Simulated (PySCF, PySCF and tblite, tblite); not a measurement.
# C4H4Cl2: telling isomers apart by computed NMR

Aim: see whether computed shieldings tell isomers of C4H4Cl2 apart.

Programs: PySCF 2.14.0 with density-fitted response routines of our own, and tblite 0.8.0. All values are computed, except where a source is named. Atoms count from 0 throughout.

## (1) The molecule as given

10 atoms, charge 0, multiplicity 1; geometry from: MMFF94s geometry. This is the first candidate.

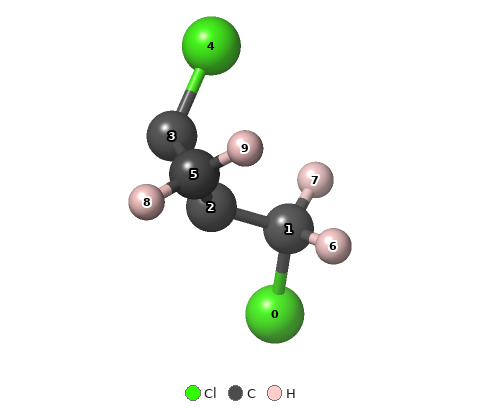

The starting geometry (chlorine green, carbon dark grey, hydrogen pink), atoms numbered.

## (2) GFN2-xTB relaxation, isomer A, conformer 1

The job: settings as JSON, then the geometry in Å.

```
{"job": {"xc": "GFN2-xTB", "basis": "xTB", "kind": "relax"}, "charge": 0, "multiplicity": 1}
Cl     2.217000     1.676700    -0.423700
C      1.191900     0.401700     0.269200
C     -0.091000     0.368000    -0.421100
C     -1.344900     0.402400     0.038700
Cl    -1.751200     0.335400     1.698700
C     -0.951800    -0.750900    -0.737100
H      1.732000    -0.545500     0.146400
H      1.110500     0.605600     1.353000
H     -1.331200    -0.808800    -1.738500
H     -0.772200    -1.679800    -0.208200
```

On the command line:

```
> OMP_NUM_THREADS=1 python ens_run.py task.json out
```

One launch serves the whole session.

The program printed:

```text
step      E/eV     max force
  0    -532.15702    3.023
  1    -532.29451    1.945
  2    -532.42509    1.283
  3    -532.66065    1.578
  4    -532.77416    1.150
  5    -532.88701    1.265
  6    -532.97529    0.983
  7    -533.07561    1.022
  8    -533.17457    1.021
  9    -533.26981    0.681
 10    -533.30851    0.682
 11    -533.34363    0.722
 12    -533.38615    0.671
 13    -533.42159    0.806
 14    -533.45409    0.606
 15    -533.48864    0.494
 16    -533.52605    0.598
 17    -533.55743    0.536
 18    -533.58730    0.446
 19    -533.60154    0.332
 20    -533.61112    0.368
 21    -533.62052    0.334
 22    -533.63184    0.374
 23    -533.64535    0.350
 24    -533.65402    0.206
 25    -533.65795    0.185
 26    -533.66028    0.117
 27    -533.66164    0.138
 28    -533.66259    0.083
 29    -533.66319    0.083
 30    -533.66360    0.061
 31    -533.66393    0.067
 32    -533.66416    0.049
 33    -533.66429    0.028
 34    -533.66429    0.028
 35    -533.66435    0.025
 36    -533.66455    0.066
 37    -533.66461    0.063
 38    -533.66468    0.048
 39    -533.66482    0.025
 40    -533.66486    0.025
 41    -533.66497    0.022
 42    -533.66502    0.020
 43    -533.66506    0.018
 44    -533.66509    0.015
 45    -533.66511    0.014
 46    -533.66513    0.012
 47    -533.66515    0.012
 48    -533.66516    0.015
 49    -533.66518    0.015
 50    -533.66519    0.010
 51    -533.66520    0.008
 52    -533.66520    0.006
 53    -533.66521    0.006
 54    -533.66521    0.006
 55    -533.66521    0.005
 56    -533.66522    0.005
 57    -533.66522    0.004
 58    -533.66522    0.003
```

The energy fell by 1.508 eV, and the atoms moved 0.52 Å (root mean square).

## (3) Shieldings, isomer A, conformer 1: WP04/pcSseg-1 in dimethylsulfoxide

The job: settings as JSON, then the geometry in Å.

```
{"job": {"xc": "WP04", "basis": "pcSseg-1", "solvent": "dimethylsulfoxide", "kind": "nmr", "pop": true}, "charge": 0, "multiplicity": 1}
Cl     1.839399     1.678489    -0.811726
C      1.402880     0.360290     0.351227
C      0.007336    -0.012498     0.163373
C     -1.259423     0.083966     0.457038
Cl    -2.499092     0.656065     1.425313
C     -0.952862    -0.780272    -0.728163
H      2.075999    -0.468210     0.130918
H      1.584388     0.758573     1.349310
H     -1.173650    -0.413213    -1.723441
H     -1.016093    -1.858535    -0.636377
```

The program printed:

```text
coarse grid: 10072 points
cycle   1  E = -1087.2122206043  dE =  8.080e-01  |g| = 5.240e-01  |ddm| = 3.177e+00
cycle   2  E = -1087.2041479608  dE =  8.073e-03  |g| = 5.381e-01  |ddm| = 1.065e+00
cycle   3  E = -1087.2622457058  dE = -5.810e-02  |g| = 1.701e-01  |ddm| = 6.111e-01
cycle   4  E = -1087.2689110906  dE = -6.665e-03  |g| = 4.244e-02  |ddm| = 1.667e-01
cycle   5  E = -1087.2693022398  dE = -3.911e-04  |g| = 1.423e-02  |ddm| = 4.338e-02
cycle   6  E = -1087.2693507317  dE = -4.849e-05  |g| = 2.165e-03  |ddm| = 1.381e-02
cycle   7  E = -1087.2693518205  dE = -1.089e-06  |g| = 6.403e-04  |ddm| = 2.938e-03
final grid: 89816 points
cycle   8  E = -1087.3134289320  dE = -3.417e-05  |g| = 6.537e-03  |ddm| = 2.797e-02
cycle   9  E = -1087.3134183696  dE =  1.056e-05  |g| = 8.984e-03  |ddm| = 1.599e-02
cycle  10  E = -1087.3134399650  dE = -2.160e-05  |g| = 1.127e-03  |ddm| = 1.030e-02
cycle  11  E = -1087.3134401603  dE = -1.953e-07  |g| = 6.025e-04  |ddm| = 1.363e-03
cycle  12  E = -1087.3134402461  dE = -8.581e-08  |g| = 1.126e-04  |ddm| = 5.405e-04
cycle  13  E = -1087.3134402487  dE = -2.554e-09  |g| = 3.917e-05  |ddm| = 1.279e-04
cycle  14  E = -1087.3134402490  dE = -3.624e-10  |g| = 7.010e-06  |ddm| = 3.796e-05
converged SCF energy = -1087.3134402490

GIAO shielding tensors (ppm)
atom      isotropic    diamagn.    paramagn.     s11        s22        s33       span
  0 Cl     794.244    1149.892    -355.648    564.696    708.794   1109.242    544.546
  1 C      128.704     246.246    -117.542     99.601    123.351    163.162     63.561
  2 C       58.359     257.687    -199.327    -73.704     98.067    150.715    224.419
  3 C       42.361     256.039    -213.677    -84.046    103.623    107.507    191.553
  4 Cl     732.116    1151.076    -418.960    438.875    831.817    925.656    486.781
  5 C      154.192     248.026     -93.833    114.525    138.012    210.040     95.515
  6 H       27.269      27.412      -0.143     22.071     26.067     33.670     11.599
  7 H       26.994      27.057      -0.063     21.738     26.815     32.428     10.690
  8 H       30.282      29.988       0.295     26.084     28.033     36.730     10.646
  9 H       30.356      29.891       0.465     25.823     27.477     37.768     11.945
```

Run time: 13 s. Hardware: 1 thread of Arm Neoverse V2, shared host.

In short: HOMO -8.36 eV, LUMO -3.01 eV; dipole 2.31 D.

The fields below are evaluated on a grid from the run's orbitals.

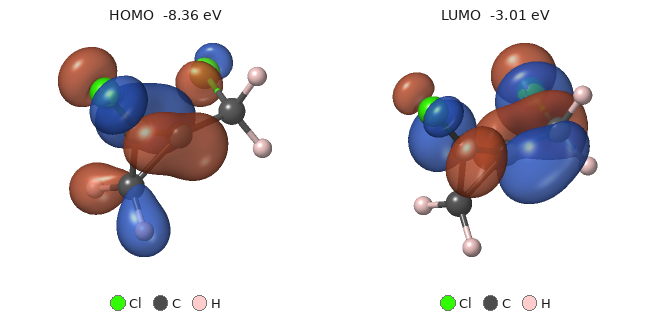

Frontier orbitals at WP04/pcSseg-1; each surface holds 70 % of the orbital's density, blue and red mark the sign.

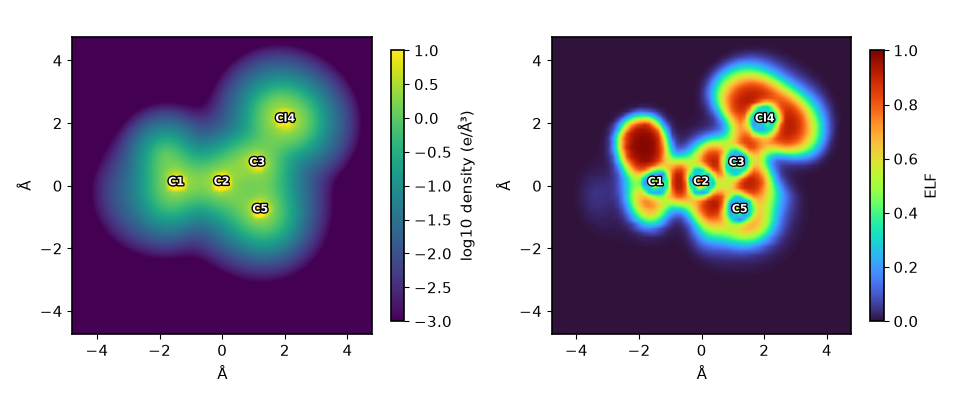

Density (left) and ELF (right) in a plane through or near 5 of the atoms.

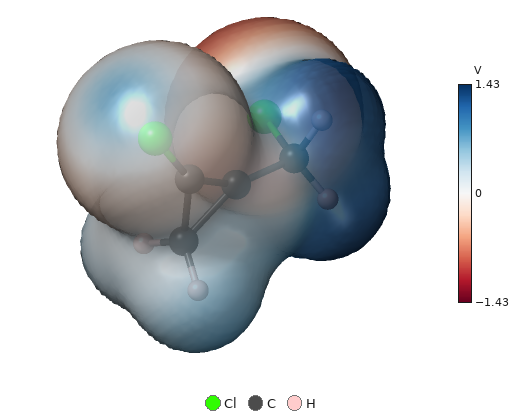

Electrostatic potential on the surface of density 0.002 e/bohr³; red is low, blue high. It runs from -0.82 V near Cl0 to 1.43 V near H6.

## (4) Single-point energy, isomer A, conformer 1: PBE0/def2-SVP in dimethylsulfoxide

The job, as its differences from that of step 3:

```diff
@@ -1,2 +1,2 @@
-{"job": {"xc": "WP04", "basis": "pcSseg-1", "solvent": "dimethylsulfoxide", "kind": "nmr", "pop": true}, "charge": 0, "multiplicity": 1}
+{"job": {"xc": "PBE0", "basis": "def2-SVP", "solvent": "dimethylsulfoxide", "kind": "sp"}, "charge": 0, "multiplicity": 1}
 Cl     1.839399     1.678489    -0.811726
```

The program printed:

```text
coarse grid: 10072 points
cycle   1  E = -1074.1140541866  dE =  8.809e-01  |g| = 2.960e-01  |ddm| = 3.541e+00
cycle   2  E = -1074.1093741628  dE =  4.680e-03  |g| = 3.398e-01  |ddm| = 7.582e-01
cycle   3  E = -1074.1368202737  dE = -2.745e-02  |g| = 6.323e-02  |ddm| = 3.933e-01
cycle   4  E = -1074.1375539386  dE = -7.337e-04  |g| = 3.273e-02  |ddm| = 9.140e-02
cycle   5  E = -1074.1378094437  dE = -2.555e-04  |g| = 7.068e-03  |ddm| = 3.637e-02
cycle   6  E = -1074.1378223975  dE = -1.295e-05  |g| = 1.000e-03  |ddm| = 9.018e-03
cycle   7  E = -1074.1378226268  dE = -2.294e-07  |g| = 4.164e-04  |ddm| = 1.856e-03
final grid: 89816 points
cycle   8  E = -1074.2522866142  dE = -1.810e-05  |g| = 5.261e-03  |ddm| = 2.269e-02
cycle   9  E = -1074.2522853373  dE =  1.277e-06  |g| = 5.691e-03  |ddm| = 1.247e-02
cycle  10  E = -1074.2522942398  dE = -8.902e-06  |g| = 7.272e-04  |ddm| = 7.487e-03
cycle  11  E = -1074.2522943666  dE = -1.268e-07  |g| = 2.084e-04  |ddm| = 1.199e-03
cycle  12  E = -1074.2522943766  dE = -1.001e-08  |g| = 5.426e-05  |ddm| = 2.494e-04
cycle  13  E = -1074.2522943772  dE = -6.776e-10  |g| = 1.711e-05  |ddm| = 6.621e-05
converged SCF energy = -1074.2522943772
```

It took 3.2 s on 1 thread of Arm Neoverse V2, shared host.

This run: HOMO -7.03 eV, LUMO -0.62 eV; dipole 2.06 D.

## (5) The ensemble, isomer A: properties at WP04/pcSseg-1 in dimethylsulfoxide

The job: settings as JSON, then the geometry in Å.

```
{"job": {"study": "conf", "smiles": "ClCC1=C(Cl)C1", "search": {"seed": 1338, "n_embed": 60, "ff_keep": 14, "window": 2.5, "nmax": 6, "temps": [250, 298.15, 350], "t_ref": 298.15, "order": 0.002}, "level": {"nmr": {"xc": "WP04", "basis": "pcSseg-1", "solvent": "dimethylsulfoxide"}, "sp": {"xc": "PBE0", "basis": "def2-SVP", "solvent": "dimethylsulfoxide"}}, "kind": "conf"}, "charge": 0, "multiplicity": 1}
Cl     1.839399     1.678489    -0.811726
C      1.402880     0.360290     0.351227
C      0.007336    -0.012498     0.163373
C     -1.259423     0.083966     0.457038
Cl    -2.499092     0.656065     1.425313
C     -0.952862    -0.780272    -0.728163
H      2.075999    -0.468210     0.130918
H      1.584388     0.758573     1.349310
H     -1.173650    -0.413213    -1.723441
H     -1.016093    -1.858535    -0.636377
```

The program printed:

```text
conformer  sym    E(xTB)   E(DFT)   G(298.15 K)  weight  dipole/D
    1     C1      0.000    0.000    0.000   1.0000    2.062

mean shielding (ppm) by class
class atoms           250 K   298.15 K      350 K
  0 Cl 0            794.244    794.244    794.244
  1 C  1            128.704    128.704    128.704
  2 C  2             58.359     58.359     58.359
  3 C  3             42.361     42.361     42.361
  4 Cl 4            732.116    732.116    732.116
  5 C  5            154.192    154.192    154.192
  6 H  6,7           27.132     27.132     27.132
  7 H  8,9           30.319     30.319     30.319
```

Hardware: 1 thread of Arm Neoverse V2, shared host.

The search (ETKDG and KDG, MMFF94s, GFN2-xTB) embedded 60 structures, kept 2 distinct ones after the force field and 1 after xTB; 1 was carried on (window 2.5 kcal/mol at the search's own energies). Energies: PBE0/def2-SVP in dimethylsulfoxide with D3(BJ).

Conformer by conformer (298 K):

```csv
no.,group,mirror pair,ΔE xTB,ΔE DFT,ΔG,weight (%),μ (D),Cl0–C1–C2–C5 (°),"A, B, C (GHz)"
1,C1,yes,0.00,0.00,0.00,100.0,2.06,77,"5.22, 1.00, 0.92"
```

Energies in kcal/mol. ΔG holds xTB vibrations and rotation, symmetry numbers and mirror pairs.

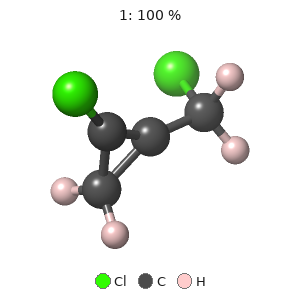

The one conformer.

Shifts against references run at the same level (1H TMS 31.98, 13C TMS 175.9 ppm of shielding), by class of atoms, at 298 K:

```csv
atoms,environment,average
C3,fully substituted alkene carbon,133.6
C2,fully substituted alkene carbon,117.6
C1,allylic sp3 CH2 bonded to Cl,47.2
C5,three-membered-ring carbon,21.8
"H6, H7",hydrogen on an allylic sp3 CH2 bonded to Cl,4.84
"H8, H9",hydrogen on a three-membered-ring carbon,1.66
Cl4,chlorine bonded to C,732 (σ)
Cl0,chlorine bonded to C,794 (σ)
```

Effective distances for nuclear Overhauser effects, ⟨r⁻⁶⟩^(−1/6) over all pairs of two classes (Å): H6···H8 3.83.

## (6) GFN2-xTB relaxation, isomer B, conformer 1

The job: settings as JSON, then the geometry in Å.

```
{"job": {"xc": "GFN2-xTB", "basis": "xTB", "kind": "relax"}, "charge": 0, "multiplicity": 1}
C     -1.177400    -0.623400     0.306200
C      0.255100    -0.337700     0.390800
C      1.226200    -0.354800    -0.522500
Cl     0.956000    -0.616400    -2.187000
C      0.946200     0.890000     0.152800
Cl     2.072900     1.449500     1.327600
H     -1.437600    -1.473100     0.937300
H     -1.505700    -0.846800    -0.706800
H     -1.760500     0.235800     0.660200
H      0.433600     1.681500    -0.381200
```

The program printed:

```text
step      E/eV     max force
  0    -532.37376    2.673
  1    -532.51918    2.155
  2    -532.65125    1.224
  3    -532.84882    1.599
  4    -532.96628    1.205
  5    -533.08368    0.987
  6    -533.16782    1.007
  7    -533.27064    1.015
  8    -533.37675    0.983
  9    -533.47059    0.936
 10    -533.55909    0.941
 11    -533.65956    1.342
 12    -533.73851    1.188
 13    -533.79519    0.772
 14    -533.83189    0.882
 15    -533.85197    0.593
 16    -533.86989    0.334
 17    -533.89328    0.279
 18    -533.90585    0.338
 19    -533.91651    0.294
 20    -533.92075    0.242
 21    -533.92558    0.212
 22    -533.93140    0.241
 23    -533.93905    0.311
 24    -533.94702    0.312
 25    -533.95378    0.198
 26    -533.95766    0.125
 27    -533.95913    0.072
 28    -533.95977    0.066
 29    -533.96014    0.046
 30    -533.96048    0.046
 31    -533.96077    0.041
 32    -533.96099    0.037
 33    -533.96099    0.036
 34    -533.96109    0.033
 35    -533.96124    0.059
 36    -533.96129    0.032
 37    -533.96134    0.031
 38    -533.96146    0.030
 39    -533.96151    0.031
 40    -533.96161    0.024
 41    -533.96168    0.021
 42    -533.96174    0.016
 43    -533.96178    0.018
 44    -533.96182    0.020
 45    -533.96188    0.024
 46    -533.96197    0.028
 47    -533.96208    0.033
 48    -533.96223    0.044
 49    -533.96248    0.049
 50    -533.96290    0.075
 51    -533.96346    0.102
 52    -533.96397    0.091
 53    -533.96444    0.054
 54    -533.96475    0.055
 55    -533.96512    0.058
 56    -533.96557    0.079
 57    -533.96624    0.076
 58    -533.96690    0.076
 59    -533.96733    0.058
 60    -533.96754    0.078
 61    -533.96792    0.056
 62    -533.96848    0.074
 63    -533.96932    0.095
 64    -533.97006    0.104
 65    -533.97086    0.075
 66    -533.97169    0.076
 67    -533.97267    0.088
 68    -533.97307    0.090
 69    -533.97358    0.066
 70    -533.97400    0.042
 71    -533.97411    0.037
 72    -533.97424    0.031
 73    -533.97435    0.021
 74    -533.97441    0.021
 75    -533.97447    0.017
 76    -533.97451    0.020
 77    -533.97455    0.020
 78    -533.97460    0.018
 79    -533.97464    0.015
 80    -533.97468    0.015
 81    -533.97470    0.013
 82    -533.97473    0.013
 83    -533.97476    0.010
 84    -533.97478    0.007
 85    -533.97478    0.006
 86    -533.97479    0.005
 87    -533.97479    0.005
 88    -533.97479    0.005
 89    -533.97480    0.007
 90    -533.97480    0.010
 91    -533.97481    0.010
 92    -533.97482    0.006
 93    -533.97482    0.003
```

Gain 1.601 eV; displacement 0.61 Å root mean square.

## (7) Shieldings, isomer B, conformer 1: WP04/pcSseg-1 in dimethylsulfoxide

The job: settings as JSON, then the geometry in Å.

```
{"job": {"xc": "WP04", "basis": "pcSseg-1", "solvent": "dimethylsulfoxide", "kind": "nmr", "pop": false}, "charge": 0, "multiplicity": 1}
C     -1.343698    -0.640906     0.390623
C     -0.107397    -0.072970    -0.147633
C      0.893270    -0.044003    -0.992999
Cl     1.708845    -0.644992    -2.327425
C      0.943532     0.969835     0.086996
Cl     2.095232     0.749821     1.435330
H     -1.169077    -0.992156     1.407455
H     -1.681723    -1.470875    -0.225101
H     -2.119505     0.123281     0.429160
H      0.789404     2.027621    -0.078934
```

The program printed:

```text
coarse grid: 10072 points
cycle   1  E = -1087.2246939696  dE =  8.269e-01  |g| = 5.425e-01  |ddm| = 3.213e+00
cycle   2  E = -1087.2191879350  dE =  5.506e-03  |g| = 5.467e-01  |ddm| = 1.092e+00
cycle   3  E = -1087.2777391012  dE = -5.855e-02  |g| = 1.827e-01  |ddm| = 5.830e-01
cycle   4  E = -1087.2857829504  dE = -8.044e-03  |g| = 3.210e-02  |ddm| = 1.711e-01
cycle   5  E = -1087.2859913684  dE = -2.084e-04  |g| = 1.110e-02  |ddm| = 3.122e-02
cycle   6  E = -1087.2860173284  dE = -2.596e-05  |g| = 3.649e-03  |ddm| = 1.189e-02
cycle   7  E = -1087.2860205879  dE = -3.260e-06  |g| = 7.206e-04  |ddm| = 4.411e-03
final grid: 89816 points
cycle   8  E = -1087.3293834046  dE = -3.204e-05  |g| = 6.806e-03  |ddm| = 2.559e-02
cycle   9  E = -1087.3293735389  dE =  9.866e-06  |g| = 9.049e-03  |ddm| = 1.479e-02
cycle  10  E = -1087.3293949817  dE = -2.144e-05  |g| = 1.373e-03  |ddm| = 9.816e-03
cycle  11  E = -1087.3293953671  dE = -3.854e-07  |g| = 4.671e-04  |ddm| = 1.468e-03
cycle  12  E = -1087.3293954131  dE = -4.599e-08  |g| = 1.461e-04  |ddm| = 4.507e-04
cycle  13  E = -1087.3293954180  dE = -4.894e-09  |g| = 3.661e-05  |ddm| = 1.572e-04
cycle  14  E = -1087.3293954183  dE = -3.201e-10  |g| = 6.537e-06  |ddm| = 3.433e-05
converged SCF energy = -1087.3293954183

GIAO shielding tensors (ppm)
atom      isotropic    diamagn.    paramagn.     s11        s22        s33       span
  0 C      163.072     248.632     -85.560    147.252    166.571    175.394     28.142
  1 C       42.636     256.898    -214.262    -81.572     60.080    149.400    230.972
  2 C       42.132     255.523    -213.391    -78.370     96.060    108.707    187.076
  3 Cl     757.326    1151.268    -393.942    486.792    833.242    951.943    465.152
  4 C      116.807     247.732    -130.926     73.086     74.673    202.661    129.574
  5 Cl     756.747    1150.646    -393.899    478.604    680.765   1110.874    632.270
  6 H       29.585      28.144       1.441     25.294     28.150     35.311     10.017
  7 H       29.381      27.631       1.750     24.601     28.520     35.023     10.421
  8 H       29.637      27.884       1.753     25.465     27.236     36.210     10.745
  9 H       27.613      29.602      -1.989     21.181     26.459     35.198     14.017
```

Wall time 8.6 s (1 thread of Arm Neoverse V2, shared host).

In short: HOMO -8.68 eV, LUMO -2.22 eV; dipole 3.70 D.

## (8) Single-point energy, isomer B, conformer 1: PBE0/def2-SVP in dimethylsulfoxide

The job, as its differences from that of step 7:

```diff
@@ -1,2 +1,2 @@
-{"job": {"xc": "WP04", "basis": "pcSseg-1", "solvent": "dimethylsulfoxide", "kind": "nmr", "pop": false}, "charge": 0, "multiplicity": 1}
+{"job": {"xc": "PBE0", "basis": "def2-SVP", "solvent": "dimethylsulfoxide", "kind": "sp"}, "charge": 0, "multiplicity": 1}
 C     -1.343698    -0.640906     0.390623
```

The program printed:

```text
coarse grid: 10072 points
cycle   1  E = -1074.1303840002  dE =  8.975e-01  |g| = 2.996e-01  |ddm| = 3.575e+00
cycle   2  E = -1074.1254609508  dE =  4.923e-03  |g| = 3.414e-01  |ddm| = 7.723e-01
cycle   3  E = -1074.1531447739  dE = -2.768e-02  |g| = 8.231e-02  |ddm| = 4.322e-01
cycle   4  E = -1074.1547049951  dE = -1.560e-03  |g| = 2.243e-02  |ddm| = 9.947e-02
cycle   5  E = -1074.1548086869  dE = -1.037e-04  |g| = 8.733e-03  |ddm| = 2.970e-02
cycle   6  E = -1074.1548276442  dE = -1.896e-05  |g| = 1.577e-03  |ddm| = 1.089e-02
cycle   7  E = -1074.1548282755  dE = -6.313e-07  |g| = 3.621e-04  |ddm| = 2.404e-03
final grid: 89816 points
cycle   8  E = -1074.2688593802  dE = -1.747e-05  |g| = 5.294e-03  |ddm| = 2.068e-02
cycle   9  E = -1074.2688584214  dE =  9.588e-07  |g| = 5.617e-03  |ddm| = 1.190e-02
cycle  10  E = -1074.2688669077  dE = -8.486e-06  |g| = 8.380e-04  |ddm| = 6.988e-03
cycle  11  E = -1074.2688670784  dE = -1.707e-07  |g| = 1.865e-04  |ddm| = 1.144e-03
cycle  12  E = -1074.2688670861  dE = -7.657e-09  |g| = 5.422e-05  |ddm| = 2.431e-04
cycle  13  E = -1074.2688670867  dE = -6.044e-10  |g| = 2.261e-05  |ddm| = 7.124e-05
converged SCF energy = -1074.2688670867
```

It took 3.3 s on 1 thread of Arm Neoverse V2, shared host.

In short: HOMO -7.34 eV, LUMO 0.11 eV; dipole 3.39 D.

## (9) Averages, isomer B: properties at WP04/pcSseg-1 in dimethylsulfoxide

The job: settings as JSON, then the geometry in Å.

```
{"job": {"study": "conf", "smiles": "CC1=C(Cl)[C@@H]1Cl", "search": {"seed": 1338, "n_embed": 60, "ff_keep": 14, "window": 2.5, "nmax": 6, "temps": [250, 298.15, 350], "t_ref": 298.15, "order": 0.002}, "level": {"nmr": {"xc": "WP04", "basis": "pcSseg-1", "solvent": "dimethylsulfoxide"}, "sp": {"xc": "PBE0", "basis": "def2-SVP", "solvent": "dimethylsulfoxide"}}, "kind": "conf"}, "charge": 0, "multiplicity": 1}
C     -1.343698    -0.640906     0.390623
C     -0.107397    -0.072970    -0.147633
C      0.893270    -0.044003    -0.992999
Cl     1.708845    -0.644992    -2.327425
C      0.943532     0.969835     0.086996
Cl     2.095232     0.749821     1.435330
H     -1.169077    -0.992156     1.407455
H     -1.681723    -1.470875    -0.225101
H     -2.119505     0.123281     0.429160
H      0.789404     2.027621    -0.078934
```

The program printed:

```text
conformer  sym    E(xTB)   E(DFT)   G(298.15 K)  weight  dipole/D
    1     C1      0.000    0.000    0.000   1.0000    3.389

mean shielding (ppm) by class
class atoms           250 K   298.15 K      350 K
  0 C  0            163.072    163.072    163.072
  1 C  1             42.636     42.636     42.636
  2 C  2             42.132     42.132     42.132
  3 Cl 3            757.326    757.326    757.326
  4 C  4            116.806    116.806    116.806
  5 Cl 5            756.747    756.747    756.747
  6 H  6,7,8         29.534     29.534     29.534
  7 H  9             27.613     27.613     27.613
```

Hardware: 1 thread of Arm Neoverse V2, shared host.

The search (ETKDG and KDG, MMFF94s, GFN2-xTB) embedded 60 structures, kept 2 distinct ones after the force field and 1 after xTB; 1 was carried on (window 2.5 kcal/mol at the search's own energies). Energies: PBE0/def2-SVP in dimethylsulfoxide with D3(BJ).

Conformer by conformer (298 K):

```csv
no.,group,mirror pair,ΔE xTB,ΔE DFT,ΔG,weight (%),μ (D),"A, B, C (GHz)"
1,C1,no,0.00,0.00,0.00,100.0,3.39,"2.72, 1.61, 1.08"
```

Energies in kcal/mol. ΔG holds xTB vibrations and rotation, symmetry numbers and mirror pairs.

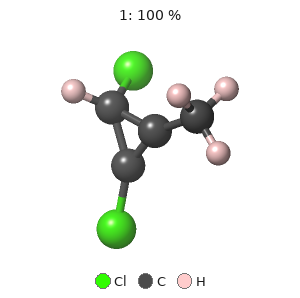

The one conformer.

Shifts against references run at the same level (1H TMS 31.98, 13C TMS 175.9 ppm of shielding), by class of atoms, at 298 K:

```csv
atoms,environment,average
C2,fully substituted alkene carbon,133.8
C1,fully substituted alkene carbon,133.3
C4,three-membered-ring carbon bearing a halogen,59.1
C0,allylic methyl carbon,12.9
H9,hydrogen on a three-membered-ring carbon bearing a halogen,4.36
"H6, H7, H8",hydrogen on an allylic methyl carbon,2.44
Cl5,chlorine bonded to C,757 (σ)
Cl3,chlorine bonded to C,757 (σ)
```

Effective distances for nuclear Overhauser effects, ⟨r⁻⁶⟩^(−1/6) over all pairs of two classes (Å): H6···H9 3.81.

(Continued in part 2 of 3.)
